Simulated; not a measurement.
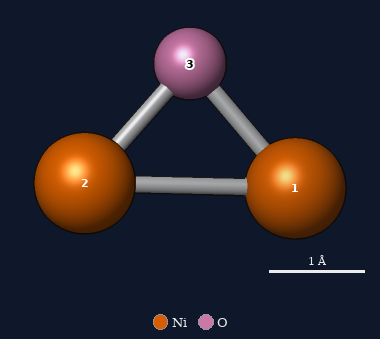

**Figure 1.** The input geometry (ball-and-stick view, seen at a tilt; atoms are numbered from 1 in the order of the input). Sticks mark near contacts. Bond lengths as drawn: Ni–Ni 2.26 Å and Ni–O 1.72 Å.

**Single-point calculation of Ni2O**

System: Ni2O.
Method: RKS TPSS-d4/STO-3G.

The geometry comes from this level: B3LYP-D4/def2-TZVP.

### Input
```yaml
crystal:
  periodic: [false, false, false]
  atoms:
    - {symbol: Ni, position_ang: [-0.129090, -0.585939, -1.048909]}
    - {symbol: Ni, position_ang: [-0.704081, 0.421310, 0.887116]}
    - {symbol: O, position_ang: [0.833170, 0.164639, 0.161793]}
basis:
  gaussian: {orbitals: STO-3G}
hamiltonian: {xc: {name: TPSS}, dispersion: d4}
output: {forces: true}
```

Hardware: 4 threads of Arm Neoverse V2, 23 GiB of memory available, shared host.

Run as:
```bash
dft run in.yaml --threads 4 --pin off --events-out ev --progress --plain --max-ram 3916MiB
```

### The program's output
```
Error: YAML parse error: error: line 9 column 19: hamiltonian.xc: no functional is named "TPSS"; the names, which are not case-sensitive, are SVWN5, SPW92, PBE, PBE0, PBEsol, revPBE, revPBE0, RPBE, rPW86-PBE, HSE06, wPBEh, LC-wPBE, HISS, HF, BLYP, B3LYP, B3LYP5, BHLYP, CAM-B3LYP, r2SCAN, r2SCANh, r2SCAN0, r2SCAN50, B97, wB97, wB97X, wB97X-V, B97M-V, wB97M-V, B2PLYP, B2GP-PLYP, PBE0-DH, PBE-QIDH
  --> <input>:9:19
   |
 7 | basis:
 8 |   gaussian: {orbitals: STO-3G}
 9 | hamiltonian: {xc: {name: TPSS}, dispersion: d4}
   |                   ^ hamiltonian.xc: no functional is named "TPSS"; the names, which are not case-sensitive, are SVWN5, SPW92, PBE, PBE0, PBEsol, revPBE, revPBE0, RPBE, rPW86-PBE, HSE06, wPBEh, LC-wPBE, HISS, HF, BLYP, B3LYP, B3LYP5, BHLYP, CAM-B3LYP, r2SCAN, r2SCANh, r2SCAN0, r2SCAN50, B97, wB97, wB97X, wB97X-V, B97M-V, wB97M-V, B2PLYP, B2GP-PLYP, PBE0-DH, PBE-QIDH
10 | output: {forces: true}
   |
```

### Outcome

| quantity | value |
| --- | --- |
| outcome | refused by the program |

This input holds a deliberate fault: method. The program refused the input: “YAML parse error: error: line 9 column 19: hamiltonian.xc: no functional is named "TPSS" …”

Cost: the run behind this (3 atoms in its input) lasted 0.05 s of wall time on 4 threads of Arm Neoverse V2. The machine was shared with other jobs. The program was a development build.
